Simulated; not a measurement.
Run report: ScPt, single-point calculation

System: ScPt (Pm-3m, 2 atoms in the cell).
Method: DFT r2SCAN, scalar-relativistic, plane waves, PAW, no spin polarisation.

Figures and captions count atoms from 1; the log counts them from 0 in places.

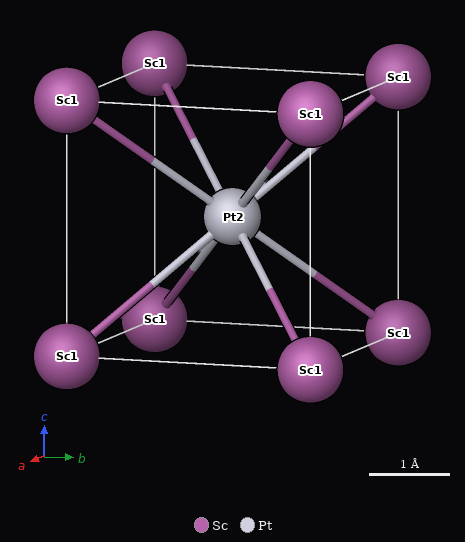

The input geometry (ball-and-stick view of the cell of the calculation, seen slightly off an axis; atoms are numbered from 1 in the order of the input). An atom can appear more than once, as a periodic image.

Input file:
```yaml
crystal:
  lattice:
    - [3.2700005299, 0.0, 0.0]
    - [0.0, 3.2700005299, 0.0]
    - [0.0, 0.0, 3.2700005299]
  atoms:
    - { symbol: Sc, position: [0.0, 0.0, 0.0] }
    - { symbol: Pt, position: [0.5, 0.5, 0.5] }
basis:
  ecutwfc: 500
  ecutrho_ratio: 4
kpoints:
  mp_grid: { grid: [10, 10, 10] }
hamiltonian:
  xc: r2scan
scf:
  occupations: { method: gaussian, width: 0.05 }
output:
  forces: true
  stress: true
  eigenvalues: true
```

Hardware: 4 threads of Intel Xeon (Granite Rapids), 32 GiB of memory available, shared host.

Command:
```bash
dft run input.yaml --threads 4 --pin off --max-ram 9216MiB --backend cpu --events-out ev --progress --plain --runs-dir out
```

The program's output:
```
Engine: dft, x86_64-unknown-linux-gnu
Pseudopotentials: kind: paw
Pseudopotential: Sc, paw, valence charge 11, recommended cutoff 500 eV (meta_gga), Sc.paw
Pseudopotential: Pt, paw, valence charge 18, recommended cutoff 500 eV (meta_gga), Pt.paw
Functional definition: r2SCAN
  parameter k0 = 0.174
  parameter k1 = 0.065
  parameter a1 = 4.9479
  exchange = r2scan_x(k0 = k0, k1 = k1, a1 = a1)
  correlation = r2scan_c
Crystal: 2 atoms, lattice volume = 34.966 Å³
Basis set: ecut = 500 eV, 895 PW (Γ), exchange–correlation on 96×96×96 points (64 copies of the dense FFT grid, shifted against one another)
Bands: 19, of which v1, the nominal top of the filled ones, is band 15 counted from 1 (14 counted from 0)
Symmetry: 48 space group operations
Space group: Pm-3m (ITA 221), of the structure as read, at distance tolerance 3.3e-5 Å
k-points: 56 of 1000
Non-local potential: Sc, projectors of the file, l = 0: 3, l = 1: 2, l = 2: 3, l = 3: 1
Non-local potential: Pt, projectors of the file, l = 0: 3, l = 1: 2, l = 2: 2, l = 3: 1
PAW form: soft (Blöchl's): semilocal exchange-correlation on the pseudo side does not see the compensation charge
PAW frozen core: Sc, regenerated for the run's functional (the file was generated under x = pbe(κ = 0.804, μ = 0.2195149727645171), c = pbe(β = 0.06672455060314922))
PAW frozen core: Pt, regenerated for the run's functional (the file was generated under x = pbe(κ = 0.804, μ = 0.2195149727645171), c = pbe(β = 0.06672455060314922))
PAW one-centre angular grid: Sc, 590 points (default); XC on 160 Gauss nodes
PAW one-centre angular grid: Pt, 590 points (default); XC on 160 Gauss nodes
Initial density: superposition of atomic densities (neutral atoms: chi_scale 0, normalization atom), corrected by the library's trained network
Initial wavefunctions: pseudopotential atomic-orbital guess
Functional: x = r2scan, c = r2scan; τ floored in thin density (d = 2e-4 eV/Å³)
SCF iter   1: F=—  HF=-14679.993047 eV  |F-HF|=—  |Δ(HF+E_count)|=         —  Δρ=2.03e-2  dr2=2.61e-1  dr2_τ=2.99e-2  ethr=1.77e-3  ⟨swp⟩=5.2  Hψ=4269  notcnv=0
preconditioner: auto → none  [metal: Δε(μ)=0.022 eV  Ē_g=6.306 eV  σ=0.050 eV  W_gap=0.25  n_scr=6 (ndim 8)  ℏωp=22.6 eV  f_vac=0.000  D(μ)=1.37/eV (n_scr^D=6)  sad-step TF]
SCF iter   2: F=—  HF=-14679.984716 eV  |F-HF|=—  |Δ(HF+E_count)|=   8.33e-3  Δρ=5.48e-3  dr2=1.67e-2  dr2_τ=6.89e-3  ethr=8.99e-4  ⟨swp⟩=2.0  Hψ=1727  notcnv=0  defer=22
SCF iter   3: F=—  HF=-14679.985153 eV  |F-HF|=—  |Δ(HF+E_count)|=   4.37e-4  Δρ=2.68e-3  dr2=2.05e-3  dr2_τ=3.21e-4  ethr=5.74e-5  ⟨swp⟩=2.0  Hψ=1755  notcnv=0  defer=22
SCF iter   4: F=—  HF=-14679.985650 eV  |F-HF|=—  |Δ(HF+E_count)|=   4.98e-4  Δρ=1.45e-3  dr2=7.24e-4  dr2_τ=5.20e-5  ethr=7.07e-6  ⟨swp⟩=2.8  Hψ=1712  notcnv=0  defer=22
SCF iter   5: F=—  HF=-14679.985656 eV  |F-HF|=—  |Δ(HF+E_count)|=   5.89e-6  Δρ=2.82e-4  dr2=2.24e-5  dr2_τ=2.86e-6  ethr=2.50e-6  ⟨swp⟩=2.1  Hψ=1397  notcnv=0  defer=22
SCF iter   6: F=—  HF=-14679.985684 eV  |F-HF|=—  |Δ(HF+E_count)|=   2.72e-5  Δρ=5.29e-5  dr2=1.16e-6  dr2_τ=1.30e-7  ethr=7.72e-8  ⟨swp⟩=2.2  Hψ=1574  notcnv=0  defer=22
SCF iter   7: F=-14679.985684 eV  HF=-14679.985684 eV  |F-HF|=9.15e-10  |Δ(HF+E_count)|=   4.84e-7  Δρ=1.29e-5  dr2=6.12e-8  dr2_τ=1.51e-9  ethr=3.45e-10  ⟨swp⟩=6.5  Hψ=4400  notcnv=0
SCF 1 converged in 7 iterations: F = -14679.985684 eV  dr2 = 6.12e-8
  greatest PAW one-centre occupation: 1.000 electrons in one spin orbital (limit 2), on the Pt atom at site 1 (counted from 0), in its partial waves of l = 0
```

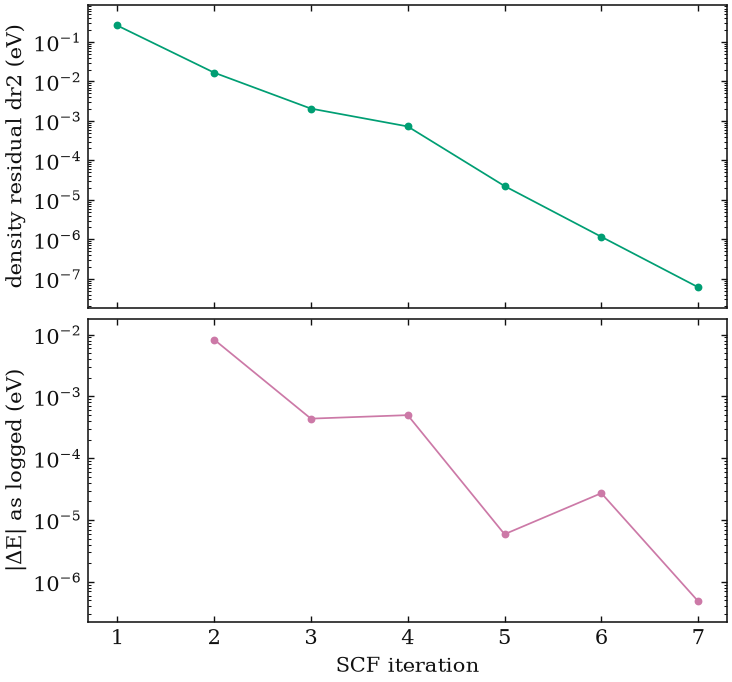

Convergence of the self-consistent field: density residual dr2 and size of the energy change against the SCF iteration. The residual falls at every step.

```
SCF converged after 7 iterations
Free energy (F): -14679.985684 eV
Harris-Foulkes:  -14679.985684 eV  (|F-HF|=9.15e-10)
Internal energy: -14679.984342 eV  (E = F + TS)
E sigma→0 (E₀):  -14679.985013 eV
Entropy (-TS):   -0.001342 eV (-0.671 meV/atom)
Fermi energy:    17.248038 eV
--- Per-component energies (eV) ---
  E_band       = -360.932973
  E_kinetic    = 902.269354
  E_local      = -2501.261696  (includes V_loc(G=0)·N_el)
  E_nonlocal   = 280.839784
  E_hartree    = 914.567452
  E_xc         = -353.076482
  E_vxc        = -483.912863  (∫ρ·V_xc dr)
  E_paw        = -10443.678903  (= ΣΔE_a)
  E_vpaw       = -419.688960  (= ΣTr[D̂ρ^β])
  E_aug_tail   = 0.000149  (compensation charges beyond the density's cutoff)
  E_vtau       = 31.678601  (kinetic-family band-sum trace: ∫τ·v_τ [+ j·A + Jᵃ·Aᵃ] dr)
  E_ewald      = -3479.174011
  E_core_change = -0.469986  (= ΣΔE_core)
  E_smearing   = -0.001342  (= −TS)
  E_closure    = 0.000000  (closes the sum)
  Σ components = -14679.985684   (vs F -14679.985684, Δ=0.00e0)
--- Forces (eV/Å), atoms counted from 1 ---
  atom   1  Sc    -0.00000000     0.00000000    -0.00000000
  atom   2  Pt     0.00000000     0.00000000     0.00000000
  max |Σ_I F_I| component: 1.11e-28 eV/Å
--- Stress (GPa, compression-positive) ---
        2.242266       0.000000       0.000000
       -0.000000       2.242266       0.000000
        0.000000       0.000000       2.242266
  P = ⅓ Tr σ = 2.2423 GPa (22.423 kbar)
--- Band table (eV; the first three rows and the last of 56) ---
  k-point 0: bands = ["-83.5588", "-37.1618", "-37.1618", "-37.1618", "-34.8934", "-12.4263", "-12.4263", "-12.4263", "8.6425", "11.6786", "11.6786", "14.1602", "14.1602", "14.1602", "18.8454", "18.8454", "20.8073", "20.8073", "20.8073"]
  k-point 1: bands = ["-83.5587", "-37.1669", "-37.1614", "-37.1614", "-34.8901", "-12.4495", "-12.4252", "-12.4252", "8.8324", "11.7450", "11.7985", "14.1148", "14.1148", "14.1949", "18.7041", "18.8722", "20.4277", "20.4277", "20.7378"]
  k-point 2: bands = ["-83.5585", "-37.1802", "-37.1605", "-37.1605", "-34.8815", "-12.5099", "-12.4225", "-12.4225", "9.3705", "11.9301", "12.1370", "13.9991", "13.9991", "14.2887", "18.3267", "18.8193", "19.7039", "19.7039", "20.5538"]
  k-point 55: bands = ["-83.5557", "-37.1965", "-37.1965", "-37.1965", "-34.8337", "-12.6052", "-12.6052", "-12.6052", "12.5637", "12.5637", "12.5637", "15.5549", "15.5549", "15.7088", "15.7088", "15.7088", "20.3853", "21.0784", "21.0784"]
```

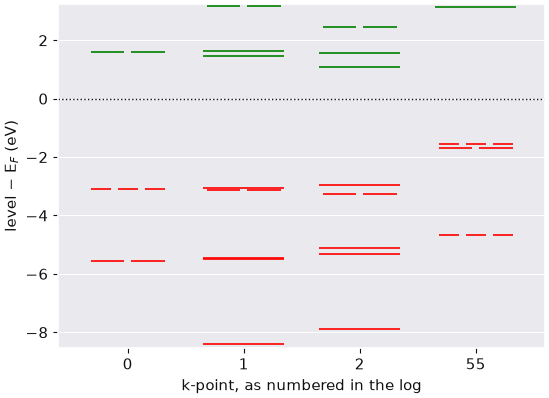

Kohn–Sham levels near the Fermi level (dotted) at the few k-points that the log prints; levels within 0.02 eV of each other stand side by side. The system is metallic on the full mesh.

Summary:

| quantity | value |
| --- | --- |
| outcome | converged |
| space group (tolerance 0.01 Å) | Pm-3m (221) |
| electrons treated | 29 |
| free energy | −14679.9857 eV |
| Fermi energy | 17.248 eV |
| gap on the k-point mesh | none (metallic) |
| pressure | 2.24 GPa |
| largest force (length of the vector) | under 0.001 eV/Å |
| wall time | 0.75 s (CPU time 2.3 s) |
| peak memory | 0.45 GiB |

Spin–orbit coupling is left out, which matters for Pt.
